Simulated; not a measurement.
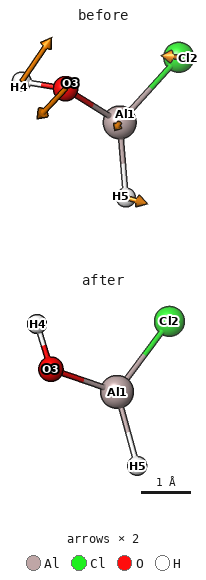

The structure of AlH$_{2}$OCl before (top) and after (bottom) a relaxation, at one scale. The orange arrows give the displacements, magnified 2 times.

A ball-and-stick model, seen from a free direction.

The run prepares the start of a later molecular dynamics calculation, from a guessed geometry.

All numbers below come from an electronic-structure code, RKS PBE/cc-pVDZ. Set-up: no spin polarisation; force threshold 0.02 eV/Å; at most 40 steps.

**Describe what moved and what it gained.**

The atom that moves furthest after the best rigid fit is H4 (0.59 Å). Largest moves by element: H 0.59 Å, O 0.52 Å, Cl 0.22 Å, Al 0.12 Å. Among the contacts that change: Al1–Cl2 2.230 → 2.145 Å, Al1–O3 1.780 → 1.736 Å, O3–H4 1.010 → 0.975 Å, Al1–H5 1.560 → 1.581 Å. Among the angles between lasting bonds that change: Al1–O3–H4 109.5° → 120.4°. Among other motions, groups turn about Al1–O3 by about 90°. The energy falls by 32.5 kJ/mol in 6 geometry steps. Largest force component: 1.5 eV/Å at the start, 0.017 eV/Å at the end.

Timing: the PBE/cc-pVDZ relaxation behind this (5 atoms in its input) took 12 s (wall time) on one thread of Arm Neoverse V1, with a peak memory of 0.12 GiB. Command: `dft run input.yaml --threads 1 --pin off --max-ram 2048MiB --backend cpu --events-out ev --progress --plain --runs-dir out`. The host was shared, and the program was a development build.
